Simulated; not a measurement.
# Barriers and T(E) in SiC/WS2/NbC, part 3 of 5

Is SiC/WS2/NbC a contact for electrons or for holes? The semiconductor is SiC zinc blende(111), undoped, with its far face capped by hydrogen, and the metal is NbC rock salt(111), with WS2 3R layers between them (two layers in the relaxed core). After relaxation the nearest pair at the metal is C–S at 2.94 Å, at a slant, too long for a bond. The common net has a side of 3.097 Å, which strains the semiconductor by +0.0 %, the layer between by -2.3 % and the metal by -2.7 %, against typed lattice constants near PBE's. The first steps treat the bulk crystals alone.

PBE+D3(BJ) DFT, plane waves, PAW files (the session's first sound run).

So far: Set-up; Layer spacing of the electrode, electrode SiC zinc blende(111); Layer spacing of the electrode, electrode NbC rock salt(111).

## (4) Relaxation

System of this step: SiC/WS2/NbC. The cell holds 18 atoms: 6 C, 3 Si, 4 S, 2 W, 2 Nb and 1 H. Cell: a = 3.097 Å, b = 3.097 Å, c = 42.090 Å, α = 90.0°, β = 90.0°, γ = 120.0°. Vacuum lies along c.

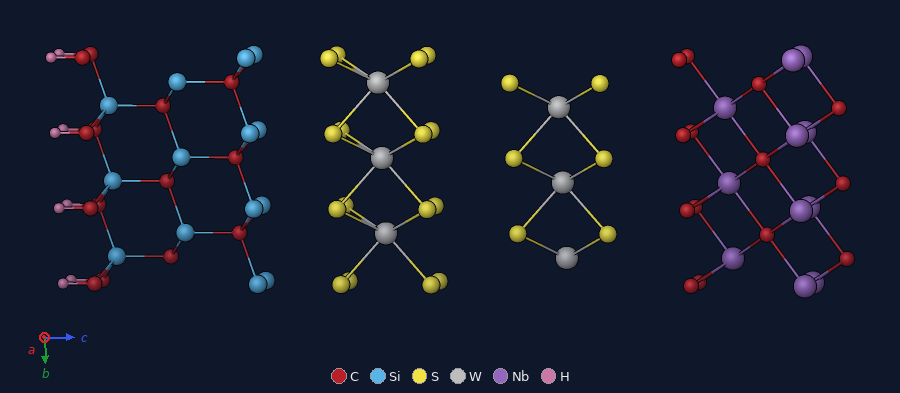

The cell of this step (carbon red, silicon blue, sulfur yellow, tungsten light grey, niobium purple, hydrogen pink). Bonds to atoms that aren't drawn are left out. 1×3×1 cells are drawn. Some periodic images of atoms are drawn too.

The bonds at the contact set its dipole, and with it the barrier heights, so the interface is relaxed first in a short slab. The dipole correction removes the field between the unlike outer faces.

Input file input.yaml:

```yaml
crystal:
  lattice:
    - [3.097, 0.0, 0.0]
    - [-1.5485, 2.6820806755, 0.0]
    - [0.0, 0.0, 42.0899110345]
  atoms:
    - { symbol: C, position: [0.0, 0.0, 0.1900693017] }
    - { symbol: Si, position: [0.33333333, 0.66666667, 0.2050899272] }
    - { symbol: C, position: [0.33333333, 0.66666667, 0.2501518038] }
    - { symbol: Si, position: [0.66666667, 0.33333333, 0.2651724293] }
    - { symbol: C, position: [0.66666667, 0.33333333, 0.3102343059] }
    - { symbol: Si, position: [0.0, 0.0, 0.3252549314] }
    - { symbol: S, position: [0.0, 0.0, 0.3941550532] }
    - { symbol: W, position: [0.66666667, 0.33333333, 0.4314561537] }
    - { symbol: S, position: [0.0, 0.0, 0.4687572542] }
    - { symbol: S, position: [0.66666667, 0.33333333, 0.5406668067] }
    - { symbol: W, position: [0.33333333, 0.66666667, 0.5779679071] }
    - { symbol: S, position: [0.66666667, 0.33333333, 0.6152690076] }
    - { symbol: C, position: [0.0, 0.0, 0.6841691295] }
    - { symbol: Nb, position: [0.33333333, 0.66666667, 0.7156095217] }
    - { symbol: C, position: [0.66666667, 0.33333333, 0.7470499139] }
    - { symbol: Nb, position: [0.0, 0.0, 0.7784903061] }
    - { symbol: C, position: [0.33333333, 0.66666667, 0.8099306983] }
    - { symbol: H, position: [0.0, 0.0, 0.1639347727] }
kpoints:
  mp_grid: { grid: [8, 8, 1] }
scf:
  occupations: { method: fermi_dirac, width: 0.1 }
  max_iter: 150
hamiltonian:
  xc: pbe
  dispersion: d3bj
efield:
  axis: 3
  dipole_correction: true
relax:
  f_tol: 0.04
  max_steps: 60
output:
  forces: true
```

Command:

```sh
$ dft run input.yaml --threads 4 --pin off --max-ram 16384MiB --backend cpu --events-out ev --progress --plain --runs-dir out
```

Numbers of over 12 decimals in the logs are rounded to 6 here.

What it wrote:

```text
[...]
Crystal: 18 atoms, lattice volume = 349.616 Å³
Basis set: ecut = 420 eV, 6777 PW (Γ), exchange–correlation on 48×48×576 points (8 copies of the dense FFT grid, shifted against one another)
Bands: 76, of which v1, the nominal top of the filled ones, is band 58 counted from 1 (57 counted from 0)
Symmetry: 6 space group operations
[...]
k-points: 10 of 64 (time reversal used)
[...]
SCF iter   1: F=—  HF=-36917.647201 eV  |F-HF|=—  |Δ(HF+E_count)|=         —  Δρ=1.29e-2  dr2=5.02e1  ethr=1.77e-3  p=-0.253 e·Å  D=-1.31e-1 V/Å  ΔV_dip=5.51 eV  dr2_dipole=5.71e1  V_vac-E_F(+/−)=6.88/1.37 eV  ⟨swp⟩=8.4  Hψ=3943  notcnv=0  defer=3
efield: sawtooth ramp at fractional position 0.9369 (placed from the atoms, in the widest stretch of the axis that holds none; the zero of the levels goes with the place), width 0.1000; the density the first Hamiltonian is built on has a dipole p = -0.253 e·Å; the dipole correction subtracts the counter field D = -1.31e-1 V/Å, which shifts the + side's vacuum level by +5.51 eV against the − side's; the planar-averaged density in the ramp window peaks in size at 1.4e-4 e/Å³
[...]
SCF iter   2: F=—  HF=-36917.538291 eV  |F-HF|=—  |Δ(HF+E_count)|=   1.09e-1  Δρ=1.43e-2  dr2=6.37e1  ethr=1.77e-3  p=-0.201 e·Å  D=-1.04e-1 V/Å  ΔV_dip=4.39 eV  dr2_dipole=5.55e1  V_vac-E_F(+/−)=6.33/1.95 eV  ⟨swp⟩=3.3  Hψ=1279  notcnv=0  defer=13
[...]
SCF iter  11: F=-36917.157334 eV  HF=-36917.157358 eV  |F-HF|=2.43e-5  |Δ(HF+E_count)|=   2.38e-6  Δρ=2.47e-5  dr2=2.51e-5  ethr=3.48e-8  p=-0.174 e·Å  D=-8.99e-2 V/Å  ΔV_dip=3.78 eV  dr2_dipole=8.69e-7  V_vac-E_F(+/−)=6.57/2.79 eV  ⟨swp⟩=3.9  Hψ=2768  notcnv=0
SCF 1 converged in 11 iterations: F = -36917.157334 eV  dr2 = 2.51e-5
[...]
relax step   1: F+E_penalty+E_count = -36917.15733367 eV  Δ(F+E_penalty+E_count) = +0.000e0 eV  max|allowed force component| = 2.408e0 eV/Å  Δτ_max = 0.0000 Å  (11 SCF iters, dr2 threshold 4.00e-5 eV, accepted)
[...]
SCF iter   1: F=—  HF=-36918.168705 eV  |F-HF|=—  |Δ(HF+E_count)|=         —  Δρ=1.78e-2  dr2=4.93e1  ethr=3.10e-3  p=-0.174 e·Å  D=-8.99e-2 V/Å  ΔV_dip=3.78 eV  dr2_dipole=4.55e1  V_vac-E_F(+/−)=6.77/2.98 eV  ⟨swp⟩=4.2  Hψ=1721  notcnv=0  defer=25
efield: sawtooth ramp at fractional position 0.9369 (handed on by an earlier solve), width 0.1000; the density the first Hamiltonian is built on has a dipole p = -0.174 e·Å; the dipole correction subtracts the counter field D = -8.99e-2 V/Å, which shifts the + side's vacuum level by +3.78 eV against the − side's; the planar-averaged density in the ramp window peaks in size at 3.7e-6 e/Å³
[...]
SCF iter   2: F=—  HF=-36917.930271 eV  |F-HF|=—  |Δ(HF+E_count)|=   2.38e-1  Δρ=7.82e-3  dr2=1.19e1  ethr=3.10e-3  p=-0.236 e·Å  D=-1.22e-1 V/Å  ΔV_dip=5.14 eV  dr2_dipole=1.09e1  V_vac-E_F(+/−)=6.83/1.68 eV  ⟨swp⟩=2.3  Hψ=1105  notcnv=0  defer=33
[...]
SCF iter   9: F=-36917.826232 eV  HF=-36917.826300 eV  |F-HF|=6.83e-5  |Δ(HF+E_count)|=   2.22e-6  Δρ=3.84e-5  dr2=7.26e-5  ethr=8.70e-8  p=-0.194 e·Å  D=-1.00e-1 V/Å  ΔV_dip=4.22 eV  dr2_dipole=3.83e-9  V_vac-E_F(+/−)=6.76/2.54 eV  ⟨swp⟩=3.8  Hψ=2671  notcnv=0
SCF 2 converged in 9 iterations: F = -36917.826232 eV  dr2 = 7.26e-5
relax step   2: F+E_penalty+E_count = -36917.82623180 eV  Δ(F+E_penalty+E_count) = -6.689e-1 eV  max|allowed force component| = 5.516e-1 eV/Å  Δτ_max = 0.1944 Å  (9 SCF iters, dr2 threshold 1.00e-4 eV, accepted)
SCF iter   1: F=—  HF=-36918.257222 eV  |F-HF|=—  |Δ(HF+E_count)|=         —  Δρ=2.03e-2  dr2=1.73e1  ethr=3.10e-3  p=-0.194 e·Å  D=-1.00e-1 V/Å  ΔV_dip=4.22 eV  dr2_dipole=1.28e1  V_vac-E_F(+/−)=6.74/2.51 eV  ⟨swp⟩=5.8  Hψ=2555  notcnv=0  defer=18
[...]
SCF iter  10: F=-36917.966758 eV  HF=-36917.966764 eV  |F-HF|=6.09e-6  |Δ(HF+E_count)|=   4.62e-6  Δρ=2.26e-5  dr2=6.29e-6  ethr=1.65e-8  p=-0.206 e·Å  D=-1.07e-1 V/Å  ΔV_dip=4.49 eV  dr2_dipole=1.08e-6  V_vac-E_F(+/−)=6.82/2.33 eV  ⟨swp⟩=4.1  Hψ=2893  notcnv=0
SCF 3 converged in 10 iterations: F = -36917.966758 eV  dr2 = 6.29e-6
relax step   3: F+E_penalty+E_count = -36917.96675813 eV  Δ(F+E_penalty+E_count) = -1.405e-1 eV  max|allowed force component| = 3.979e-1 eV/Å  Δτ_max = 0.1942 Å  (10 SCF iters, dr2 threshold 1.90e-5 eV, accepted)
[... from here on, the SCF cycles and remarks between the steps are left out ...]
relax step   4: F+E_penalty+E_count = -36918.08679884 eV  Δ(F+E_penalty+E_count) = -1.200e-1 eV  max|allowed force component| = 4.450e-1 eV/Å  Δτ_max = 0.1953 Å  (11 SCF iters, dr2 threshold 9.89e-6 eV, accepted)
relax step   5: F+E_penalty+E_count = -36918.05430718 eV  Δ(F+E_penalty+E_count) = +3.249e-2 eV  max|allowed force component| = 1.107e0 eV/Å  Δτ_max = 0.1949 Å  (12 SCF iters, dr2 threshold 1.00e-4 eV, rejected (line search))
relax step   6: F+E_penalty+E_count = -36918.11893609 eV  Δ(F+E_penalty+E_count) = -3.214e-2 eV  max|allowed force component| = 1.343e-1 eV/Å  Δτ_max = 0.0957 Å  (12 SCF iters, accepted)
relax step   7: F+E_penalty+E_count = -36918.14247236 eV  Δ(F+E_penalty+E_count) = -2.354e-2 eV  max|allowed force component| = 8.175e-2 eV/Å  Δτ_max = 0.0978 Å  (9 SCF iters, dr2 threshold 1.64e-6 eV, accepted)
relax step   8: F+E_penalty+E_count = -36918.16339603 eV  Δ(F+E_penalty+E_count) = -2.092e-2 eV  max|allowed force component| = 1.193e-1 eV/Å  Δτ_max = 0.1473 Å  (11 SCF iters, accepted)
relax step   9: F+E_penalty+E_count = -36918.16782468 eV  Δ(F+E_penalty+E_count) = -4.429e-3 eV  max|allowed force component| = 1.244e-1 eV/Å  Δτ_max = 0.1949 Å  (10 SCF iters, dr2 threshold 5.28e-6 eV, accepted)
relax step  10: F+E_penalty+E_count = -36918.17162281 eV  Δ(F+E_penalty+E_count) = -3.798e-3 eV  max|allowed force component| = 5.487e-2 eV/Å  Δτ_max = 0.0842 Å  (7 SCF iters, dr2 threshold 1.55e-5 eV, accepted)
SCF iter   1: F=—  HF=-36918.175230 eV  |F-HF|=—  |Δ(HF+E_count)|=         —  Δρ=2.02e-3  dr2=3.25e-2  ethr=9.01e-5  p=-0.220 e·Å  D=-1.14e-1 V/Å  ΔV_dip=4.80 eV  dr2_dipole=2.38e-3  V_vac-E_F(+/−)=6.80/2.00 eV  ⟨swp⟩=2.1  Hψ=1516  notcnv=0  defer=31
[...]
SCF iter   9: F=-36918.172335 eV  HF=-36918.172335 eV  |F-HF|=4.58e-8  |Δ(HF+E_count)|=   1.55e-8  Δρ=1.19e-6  dr2=4.06e-8  ethr=8.70e-11  p=-0.220 e·Å  D=-1.14e-1 V/Å  ΔV_dip=4.79 eV  dr2_dipole=1.92e-8  V_vac-E_F(+/−)=6.80/2.01 eV  ⟨swp⟩=4.4  Hψ=2251  notcnv=0
SCF 11 converged in 9 iterations: F = -36918.172335 eV  dr2 = 4.06e-8
relax step  11: F+E_penalty+E_count = -36918.17233472 eV  Δ(F+E_penalty+E_count) = -7.119e-4 eV  max|allowed force component| = 3.099e-2 eV/Å  Δτ_max = 0.0199 Å  (9 SCF iters, accepted)
SCF converged after 9 iterations
Free energy (F): -36918.172335 eV
[...]
Internal energy: -36917.960590 eV  (E = F + TS)
E sigma→0 (E₀):  -36918.066462 eV
Entropy (-TS):   -0.211745 eV (-11.764 meV/atom)
Fermi energy:    6.610733 eV
Dipole field:    D = -0.114054 V/Å  (p = -0.220364 e·Å, saw-weighted, corrected)
Work function:   Φ+ = 6.8068 eV   Φ− = 2.0062 eV
Levels:          The Fermi level and band energies are counted from a zero that moves with the ramp; work functions are not
[...]
--- Forces (eV/Å), atoms counted from 1 ---
  atom   1  C     -0.00000000     0.00000000     0.00252269
  atom   2  Si     0.00000000    -0.00000000     0.00106897
  atom   3  C     -0.00000000     0.00000000     0.00077937
  atom   4  Si     0.00000000    -0.00000000    -0.00240685
  atom   5  C     -0.00000000     0.00000000     0.02271837
  atom   6  Si     0.00000000    -0.00000000    -0.00012784
  atom   7  S     -0.00000000     0.00000000     0.00566172
  atom   8  W     -0.00000000     0.00000000    -0.03099179
  atom   9  S      0.00000000    -0.00000000     0.00065748
  atom  10  S      0.00000000     0.00000000     0.01147326
  atom  11  W      0.00000000    -0.00000000     0.00564629
  atom  12  S      0.00000000    -0.00000000    -0.01630209
  atom  13  C      0.00000000    -0.00000000     0.02307768
  atom  14  Nb     0.00000000    -0.00000000    -0.01366593
  atom  15  C      0.00000000     0.00000000    -0.00317025
  atom  16  Nb    -0.00000000     0.00000000    -0.00036092
  atom  17  C     -0.00000000     0.00000000    -0.00770281
  atom  18  H      0.00000000    -0.00000000     0.00111421
  max |Σ_I F_I| component: 8.45e-6 eV/Å
--- Relaxed structure (11 steps of the walk, 10 accepted, 0 SCFs on fresh bases) ---
  F+E_penalty+E_count = -36918.17233472 eV   max|allowed force component| = 3.099e-2 eV/Å
  atoms:
    - { symbol: C, position: [-9.997831358499938e-18, 1.4391779952674196e-17, 0.206073] }
    - { symbol: Si, position: [0.333333, 0.666667, 0.220095] }
    - { symbol: C, position: [0.333333, 0.666667, 0.265013] }
    - { symbol: Si, position: [0.666667, 0.333333, 0.279320] }
    - { symbol: C, position: [0.666667, 0.333333, 0.324806] }
    - { symbol: Si, position: [-1.1576033864986297e-17, 1.4391779952674177e-17, 0.338121] }
    - { symbol: S, position: [-1.9238702513871933e-17, 1.439177995267415e-17, 0.391785] }
    - { symbol: W, position: [0.666667, 0.333333, 0.431078] }
    - { symbol: S, position: [-1.7763251912471735e-17, 1.4391779952674152e-17, 0.469321] }
    - { symbol: S, position: [0.666667, 0.333333, 0.538016] }
    - { symbol: W, position: [0.333333, 0.666667, 0.575914] }
    - { symbol: S, position: [0.666667, 0.333333, 0.614036] }
    - { symbol: C, position: [-2.5410667582124808e-17, 1.439177995267417e-17, 0.669528] }
    - { symbol: Nb, position: [0.333333, 0.666667, 0.696061] }
    - { symbol: C, position: [0.666667, 0.333333, 0.727897] }
    - { symbol: Nb, position: [-2.7213466973115414e-17, 1.43917799526741e-17, 0.760265] }
    - { symbol: C, position: [0.333333, 0.666667, 0.786291] }
    - { symbol: H, position: [-1.0062704506637337e-17, 1.4391779952674193e-17, 0.179809] }
```

It took 56 s on 4 threads of Intel Xeon Platinum 8488C (Sapphire Rapids), shared host; peak memory 1 GiB; 3.6 min of CPU time.

This run has no spin polarisation although its electron count is odd.

Step by step:

```tsv
step	energy less that of the first step (eV)	largest force component (eV/Å)
1	0.0000	2.4083
2	-0.6689	0.5516
3	-0.8094	0.3979
4	-0.9295	0.4450
5	-0.8970	1.1071
6	-0.9616	0.1343
7	-0.9851	0.0817
8	-1.0061	0.1193
9	-1.0105	0.1244
10	-1.0143	0.0549
11	-1.0150	0.0310
```

Relaxation step 5 was tried and not accepted.

The run keeps the 6 symmetry operations that it works with, so distortions that break them were not tested.

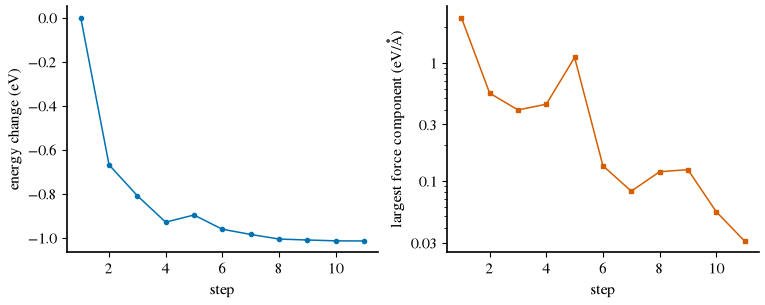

Energy and largest force along the relaxation.

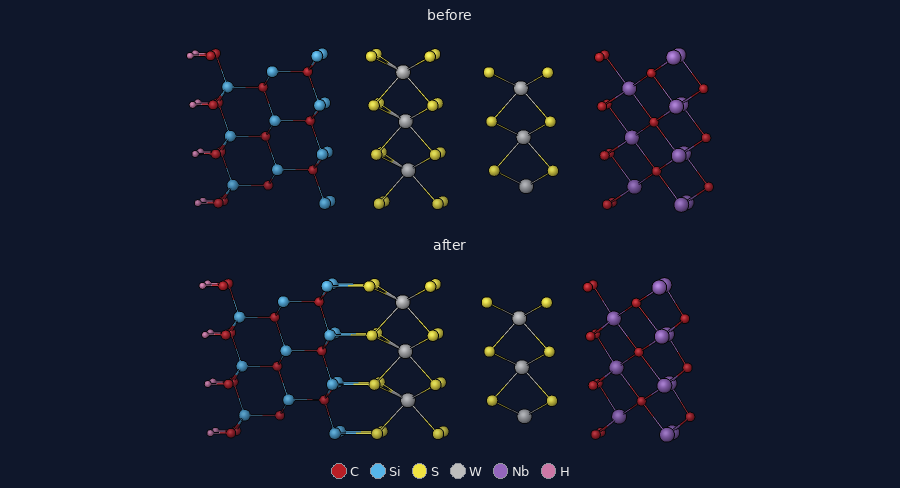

Before and after, at one scale. Bonds to atoms that aren't drawn are left out.

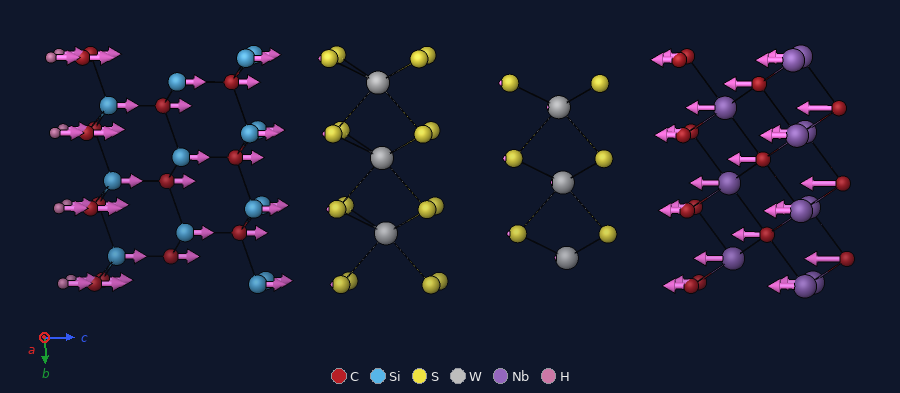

Displacements in the relaxation, exaggerated; the longest in the cell stands for 0.99 Å. Bonds to atoms that aren't drawn are left out. 1×3×1 cells are drawn. Some periodic images of atoms are drawn too.

The atoms that moved most (Å):

```tsv
atom	dx	dy	dz	length
C17	0.000	0.000	-0.995	0.995
Nb14	0.000	0.000	-0.823	0.823
C15	0.000	0.000	-0.806	0.806
Nb16	0.000	0.000	-0.767	0.767
C1	0.000	0.000	0.674	0.674
H18	0.000	0.000	0.668	0.668
Si2	0.000	0.000	0.632	0.632
C3	0.000	0.000	0.626	0.626
```

The relaxed structure:

```cif
data_structure
_symmetry_space_group_name_H-M 'P 1'
_symmetry_Int_Tables_number 1
_cell_length_a 3.0970
_cell_length_b 3.0970
_cell_length_c 42.0899
_cell_angle_alpha 90.000
_cell_angle_beta 90.000
_cell_angle_gamma 120.000
_cell_volume 349.62
loop_
_atom_site_label
_atom_site_type_symbol
_atom_site_fract_x
_atom_site_fract_y
_atom_site_fract_z
_atom_site_occupancy
C1 C 0.00000 0.00000 0.20607 1
Si2 Si 0.33333 0.66667 0.22010 1
C3 C 0.33333 0.66667 0.26501 1
Si4 Si 0.66667 0.33333 0.27932 1
C5 C 0.66667 0.33333 0.32481 1
Si6 Si 0.00000 0.00000 0.33812 1
S7 S 0.00000 0.00000 0.39179 1
W8 W 0.66667 0.33333 0.43108 1
S9 S 0.00000 0.00000 0.46932 1
S10 S 0.66667 0.33333 0.53802 1
W11 W 0.33333 0.66667 0.57591 1
S12 S 0.66667 0.33333 0.61404 1
C13 C 0.00000 0.00000 0.66953 1
Nb14 Nb 0.33333 0.66667 0.69606 1
C15 C 0.66667 0.33333 0.72790 1
Nb16 Nb 0.00000 0.00000 0.76026 1
C17 C 0.33333 0.66667 0.78629 1
H18 H 0.00000 0.00000 0.17981 1
```

This step gave:

* free energy: -36918.1723 eV
* Fermi energy: 6.611 eV
* work function, upper face: 6.807 eV
* work function, lower face: 2.006 eV
* dipole moment: -0.2204 e·Å
* dipole field: -0.1141 V/Å

The largest force component on a free atom ends at 0.031 eV/Å. The work functions of the outer faces are 2.01 and 6.81 eV.

[end of part 3 of 5]

[Logs are printed without paths, hosts, clocks, repeated set-up lines and the standing remarks that a program may print on its own settings, such as how far it seeks lower states.]

[Hosts, paths, dates, database ids (printed as entryN), source tags and the programs' standing remarks are cut or masked in the printed files.]
